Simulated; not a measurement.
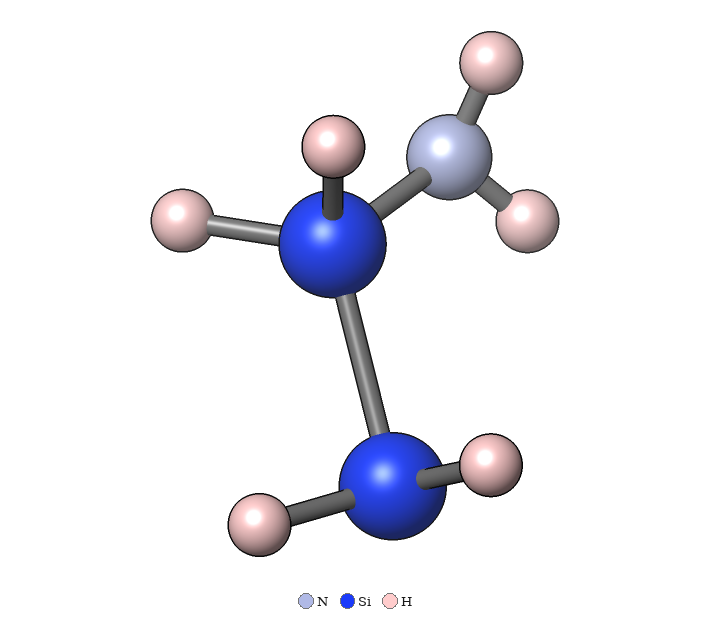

The species has charge −1 and is a spin singlet. The computed structure is the end point of a PBE0-D4/def2-TZVPD optimisation. No frequency run is at hand to confirm it as a minimum. Properties computed with RKS PBE0-D4/def2-TZVPPD.

What is the dispersion correction?

Answer. −18.7 kJ/mol.

Give the HOMO energy (Kohn–Sham orbital) at this level.

Answer. −0.53 eV.

Time and hardware: the PBE0-D4/def2-TZVPPD run behind this (9 atoms in its input) took 4.5 s (wall time) on 2 threads of Intel Xeon Platinum 8488C. The host was shared with other jobs. The program was a development build.
